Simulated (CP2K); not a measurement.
# PM3 run of CH3KS (SMILES C[S][K])

Aim: the energy change on altering one bond length of CH3KS at PM3, from 2 runs. 

Program for the calculation: CP2K 2026.2.

3 further runs of the same task are left out: 1 that didn't finish, 2 set aside as unsound or not needed.

## (1) The system as given

CH3KS: 6 atoms, total charge 0, spin state singlet. SMILES: `C[S][K]`. Geometry: relaxed at PBE0-D4/def2-TZVP.

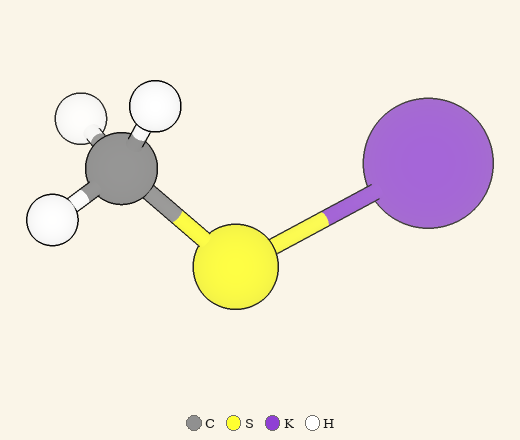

Viewed from a chosen angle; carbon grey, sulfur yellow, potassium purple, hydrogen white.

## (2) Energy and forces at PM3

The input, mol.inp:

```
&GLOBAL
 PROJECT mol
 RUN_TYPE ENERGY_FORCE
 PRINT_LEVEL MEDIUM
&END GLOBAL

&FORCE_EVAL
 METHOD QS
 &DFT
  CHARGE 0
  MULTIPLICITY 1
  &QS
   METHOD PM3
   EPS_DEFAULT 1.0E-10
   &SE
    &COULOMB
     CUTOFF [angstrom] 50
     RC_RANGE [angstrom] 0
    &END COULOMB
    &EXCHANGE
     CUTOFF [angstrom] 50
     RC_RANGE [angstrom] 0
    &END EXCHANGE
   &END SE
  &END QS
  &POISSON
   PERIODIC NONE
   POISSON_SOLVER ANALYTIC
  &END POISSON
  &SCF
   SCF_GUESS ATOMIC
   EPS_SCF 1.0E-06
   MAX_SCF 100
   &DIAGONALIZATION
    ALGORITHM STANDARD
   &END DIAGONALIZATION
   &MIXING
    METHOD DIRECT_P_MIXING
    ALPHA 0.4
   &END MIXING
  &END SCF
  &PRINT
   &MOMENTS
    PERIODIC F
    REFERENCE COM
    MAX_MOMENT 1
   &END MOMENTS
   &MO ON
    ENERGIES T
    OCCUPATION_NUMBERS T
    NDIGITS 6
    &EACH
     QS_SCF 0
    &END EACH
    ADD_LAST NUMERIC
   &END MO
   &HIRSHFELD OFF
   &END HIRSHFELD
  &END PRINT
 &END DFT
 &SUBSYS
  &CELL
   ABC [angstrom] 11.7 10.8 10.7
   PERIODIC NONE
  &END CELL
  &COORD
   C      4.945750     6.060100     4.686350
   S      5.312450     4.381300     5.282450
   K      7.707550     4.024900     6.705750
   H      3.992450     6.056600     4.152750
   H      5.710050     6.422800     3.994250
   H      4.861150     6.775100     5.508650
  &END COORD
 &END SUBSYS
 &PRINT
  &FORCES ON
  &END FORCES
 &END PRINT
&END FORCE_EVAL
```

Launch:

```console
$ OMP_NUM_THREADS=1 cp2k.psmp mol.inp > mol.out
```

Log:

```text
CP2K| version string:                                       CP2K version 2026.2
[...]
 GLOBAL| Method name                                                        CP2K
[...]
 GLOBAL| Run type                                                   ENERGY_FORCE
[...]
                             - Atoms:                                          6
[...]
                             - Spherical basis functions:                     15
[...]
 Number of electrons:                                                         14
[...]
     1 P_Mix/Diag. 0.40E+00    0.0     0.74726923       -10.1428428602 -1.01E+01
[...]
    16 DIIS/Diag.  0.13E-06    0.0     0.00000027       -13.0869526533 -3.53E-12
  *** SCF run converged in    16 steps ***
  Core-core repulsion energy [eV]:                            433.73324850862105
  Core Hamiltonian energy [eV]:                              -553.16994532418755
  Two-electron integral energy [eV]:                         -473.35479069279336
  Electronic energy [eV]:                                    -789.84734067058434
  Total energy [eV]:                                         -356.11409216196324
  Atomic reference energy [eV]:                               356.00841015913346
  Heat of formation [kcal/mol]:                                -2.43708507431614
[...]
 SE_DIPOLE| Moment [Debye]         -9.51519807       0.42425722      -5.42355286
 SE_DIPOLE| Derivative [a.u.]       0.00000000       0.00000000       0.00000000
 ENERGY| Total FORCE_EVAL ( QS ) energy [hartree]            -13.086952653316338
 FORCES| Atomic forces [hartree/bohr]
 FORCES|   Atom     x               y               z               |f|
 FORCES|      1  6.16837280E-03 -9.86038736E-03  5.70277366E-03   1.29536747E-02
 FORCES|      2 -1.87238943E-02  6.67259002E-03 -1.20301523E-02   2.32342902E-02
 FORCES|      3  1.26601435E-02  1.08155119E-03  6.83300210E-03   1.44270199E-02
 FORCES|      4 -1.47892062E-03 -2.11386897E-04 -7.76833085E-04   1.68385280E-03
 FORCES|      5  8.49020276E-04  1.08031175E-03 -1.64288864E-04   1.38379902E-03
 FORCES|      6  5.25278411E-04  1.23732129E-03  4.35498491E-04   1.41298985E-03
 FORCES| Sum     1.38777878E-17 -8.32667268E-17 -1.04083409E-16
 FORCES| Total atomic force                                       1.34012301E-16
[...]
```

It took 1.1 s on 1 thread of Intel Xeon Platinum 8488C (Sapphire Rapids), shared host; peak memory 0.18 GiB.

## (3) The distorted shape

The input, gas.inp:

```
&GLOBAL
    PROJECT_NAME gas
    RUN_TYPE ENERGY_FORCE
    PRINT_LEVEL MEDIUM
&END

&FORCE_EVAL
    METHOD Quickstep
    &DFT
        &QS
            METHOD PM3
            EPS_DEFAULT 1.0E-10
            &SE
                &COULOMB
                    CUTOFF [angstrom] 50
                    RC_RANGE [angstrom] 0
                &END
                &EXCHANGE
                    CUTOFF [angstrom] 50
                    RC_RANGE [angstrom] 0
                &END
            &END
        &END
        &POISSON
            PERIODIC NONE
            POISSON_SOLVER ANALYTIC
        &END
        &SCF
            SCF_GUESS ATOMIC
            EPS_SCF 1.0E-06
            MAX_SCF 100
            &DIAGONALIZATION
                ALGORITHM STANDARD
            &END
            &MIXING
                METHOD DIRECT_P_MIXING
                ALPHA 0.4
            &END
        &END
        &PRINT
            &MOMENTS
                PERIODIC F
                REFERENCE COM
                MAX_MOMENT 1
            &END
            &MO ON
                ENERGIES T
                OCCUPATION_NUMBERS T
                NDIGITS 6
                &EACH
                    QS_SCF 0
                &END
                ADD_LAST NUMERIC
            &END
            &HIRSHFELD OFF
            &END
        &END
    &END
    &SUBSYS
        &CELL
            ABC 12.3 10.8 10.9
            PERIODIC NONE
        &END
        &COORD
            C      5.531751     6.060100     4.867186
            S      5.898451     4.381300     5.463286
            K      8.293551     4.024900     6.886586
            H      4.006449     6.054500     4.013414
            H      6.296051     6.422800     4.175086
            H      5.447151     6.775100     5.689486
        &END
    &END
    &PRINT
        &FORCES ON
        &END
    &END
&END
```

Launch:

```console
$ OMP_NUM_THREADS=1 cp2k.psmp -i gas.inp > gas.out 2>&1
```

Log:

```text
CP2K| version string:                                       CP2K version 2026.2
[...]
 GLOBAL| Method name                                                        CP2K
[...]
 GLOBAL| Run type                                                   ENERGY_FORCE
[...]
                             - Atoms:                                          6
[...]
                             - Spherical basis functions:                     15
[...]
 Number of electrons:                                                         14
[...]
     1 P_Mix/Diag. 0.40E+00    0.0     0.76815975       -10.2629543209 -1.03E+01
[...]
    16 DIIS/Diag.  0.14E-06    0.0     0.00000013       -12.9847524796 -1.20E-12
  *** SCF run converged in    16 steps ***
  Core-core repulsion energy [eV]:                            413.92495840548867
  Core Hamiltonian energy [eV]:                              -547.49686475543649
  Two-electron integral energy [eV]:                         -439.52235530718031
  Electronic energy [eV]:                                    -767.25804240902653
  Total energy [eV]:                                         -353.33308400353792
  Atomic reference energy [eV]:                               356.00841015913346
  Heat of formation [kcal/mol]:                                61.69449166508477
[...]
 SE_DIPOLE| Moment [Debye]        -10.00814603       0.56777861      -5.73324530
 SE_DIPOLE| Derivative [a.u.]       0.00000000       0.00000000       0.00000000
 ENERGY| Total FORCE_EVAL ( QS ) energy [hartree]            -12.984752479554942
 FORCES| Atomic forces [hartree/bohr]
 FORCES|   Atom     x               y               z               |f|
 FORCES|      1 -7.19958431E-02 -2.04701530E-02 -3.56469900E-02   8.29043816E-02
 FORCES|      2 -2.54254011E-02  1.78592178E-02 -1.83883855E-02   3.61045067E-02
 FORCES|      3  1.29018880E-02  9.87071788E-04  6.98983175E-03   1.47068274E-02
 FORCES|      4  9.84711117E-02  7.83126451E-04  5.50215858E-02   1.12803138E-01
 FORCES|      5 -6.97333331E-03  4.08170077E-04 -4.00249545E-03   8.05071115E-03
 FORCES|      6 -6.97842214E-03  4.32566794E-04 -3.97354655E-03   8.04204960E-03
 FORCES| Sum    -9.02056208E-17 -3.26128013E-16 -1.38777878E-16
 FORCES| Total atomic force                                       3.65726448E-16
[...]
```

Wall time 1.1 s (1 thread of Intel Xeon Platinum 8488C (Sapphire Rapids), shared host); peak memory 0.18 GiB.

## (4) Outcome

Level: PM3.

| quantity | value |
| --- | --- |
| first shape: total energy | -13.08695 Eh |
| first shape: dipole moment | 10.96 D |
| first shape: HOMO energy | -6.54 eV |
| first shape: heat of formation at this unrelaxed shape | -2.4 kcal/mol |
| first shape: largest force on an atom | 1.195 eV/Å |
| distorted shape: total energy | -12.98475 Eh |
| distorted shape: dipole moment | 11.55 D |
| distorted shape: HOMO energy | -6.61 eV |
| distorted shape: heat of formation at this unrelaxed shape | 61.7 kcal/mol |
| distorted shape: largest force on an atom | 5.801 eV/Å |
| energy change with the C1–H4 bond stretched from 1.092 to 1.748 Å | 2.781 eV |

**Reading.** One bond (distorted shape) is far stretched, which a spin-restricted single reference describes badly. With the C1–H4 bond stretched from 1.092 to 1.748 Å the energy rises by 2.78 eV (64 kcal/mol). The first shape isn't relaxed at this level, so the change isn't measured from a minimum. A restricted reference can't describe the breaking bond well at this length. The largest force (first shape) is 1.19 eV/Å: the shape isn't a stationary point for this species at this level.
